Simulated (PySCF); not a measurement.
## Electronic structure of C6H9PS in real space

The calculation's input:

```
{"job": {"kind": "uv", "xc": "wB97X-D", "basis": "def2-SVPD", "nstates": 8, "ntriplets": 3}, "charge": 0, "multiplicity": 1}
C      2.234097    -0.483791     0.503044
C      1.373205    -0.489964    -0.756084
C      0.011268     0.035257    -0.466835
C     -0.771584     0.824215    -1.220753
C     -2.075199     1.128747    -0.659615
C     -2.321664     0.594184     0.545132
P     -0.908563    -0.420071     1.042328
S     -1.197850    -2.289243     1.439670
H      1.745138    -1.073411     1.280320
H      3.209384    -0.920572     0.303748
H      2.375460     0.532264     0.867542
H      1.277731    -1.522125    -1.109315
H      1.838967     0.096057    -1.552199
H     -0.481473     1.216119    -2.183327
H     -2.774356     1.746738    -1.201600
H     -3.232434     0.687111     1.110886
H     -0.309125     0.350515     2.047148
```

Launched as:

```sh
OMP_NUM_THREADS=1 python probes_run.py task.json out
```

Geometry: GFN2-xTB.

Method: PySCF 2.14.0, wB97X-D/def2-SVPD, SCF density, gas phase.

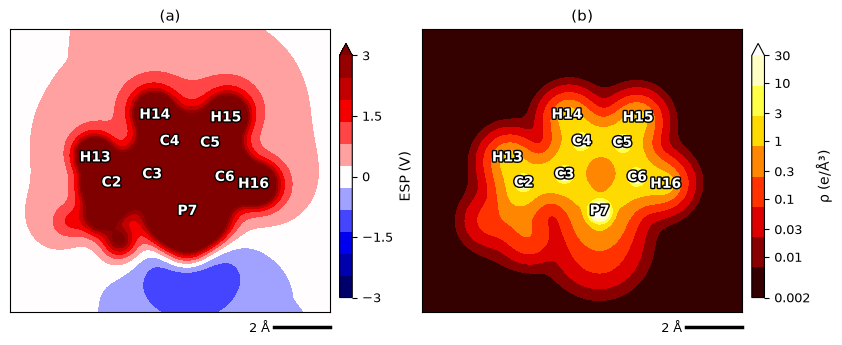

Figure 1. (a) electrostatic potential; (b) total electron density on the plane of atoms P7, C6 and H16.

What do the fields say about this system?

Answer.
- The section cuts through C, P and H sites.
- C–C (1.34 Å): the density is about 2.3 e/Å³ at the midpoint.
- C–P (1.81 Å): ρ is about 1.2 e/Å³ halfway.
- C–H (1.08 Å): the density is about 2 e/Å³ at the midpoint.
- C–C (1.45 Å): ρ at the midpoint is about 1.9 e/Å³.
- In this plane, outside the dense part of the molecule, the potential is most negative (−1.4 V) near S8, which lies off the plane.

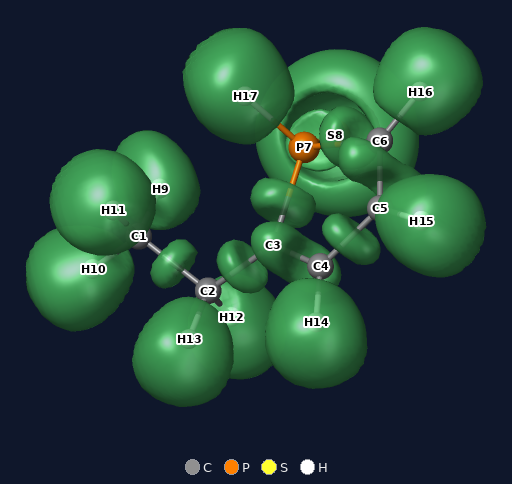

Figure 2. Isosurface of the electron localisation function at 0.8 (green), seen at a tilt. Core shells and regions of very low density are left out.

Describe the localisation domains.

Answer. The ELF exceeds this value in five regions between bonded C–C atoms (shared pairs), two regions between bonded C–P atoms (shared pairs), one region between bonded P–S atoms (shared pairs), nine regions around hydrogen nuclei and one ring or bowl of non-bonding electrons around S. Profiles from the grid: C–C (1.34 Å): the ELF peaks at about 0.95 between the atoms (a short, multiple covalent bond). C–P (1.81 Å): the ELF peaks at about 0.95 between the atoms; a covalent bond.

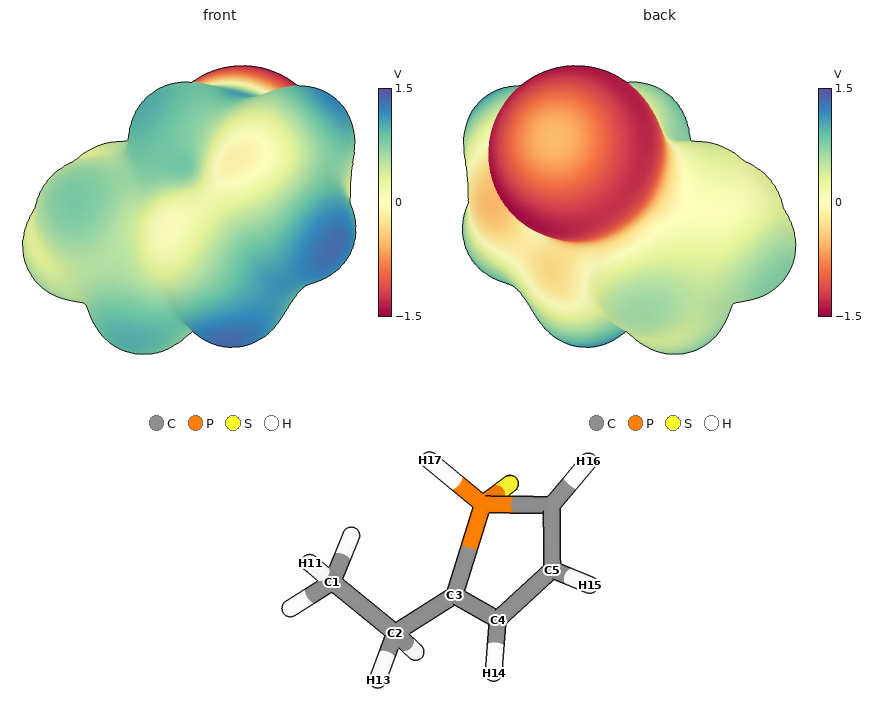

Figure 3. The molecular electrostatic potential painted on the density surface at 0.002 e/bohr³, seen from the front and from behind; the colour scale runs from red (negative) to blue (positive). The bare structure is drawn below in the same view.

Where is the surface potential most negative and most positive?

Answer. The most negative region (about −1.4 V, or −32 kcal/mol for a unit charge) lies over S8, the most positive (about +1.3 V, or +30 kcal/mol for a unit charge) over H14 and H15.

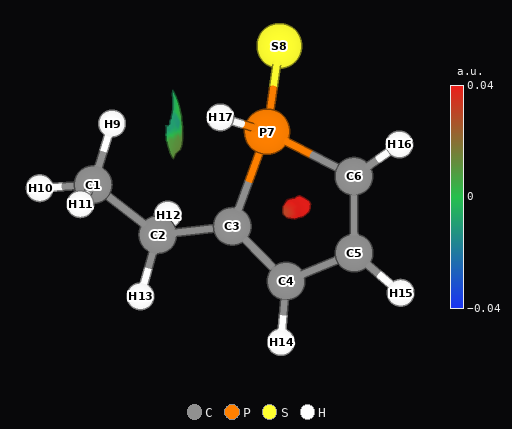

Figure 4. Non-covalent interaction (NCI) plot: the surface where the reduced density gradient is 0.4, for densities under 0.05 a.u., coloured by sign(λ₂)ρ; seen at a tilt.

What holds or crowds the atoms apart from the covalent bonds?

Answer. Between H9 and C1 on one side and P7 and C3 on the other: a weak contact, attractive (blue-green) on one side and crowded (olive to red) on the other; inside the ring or cage of C3, C4, C5, C6 and P7: steric crowding (red).

The TDDFT wB97X-D/def2-SVPD run behind this (17 atoms in its input) took 79 s (wall time) on one thread of Arm Neoverse V1, with a peak memory of 1.1 GiB. The host was shared with other jobs, which can slow a run.
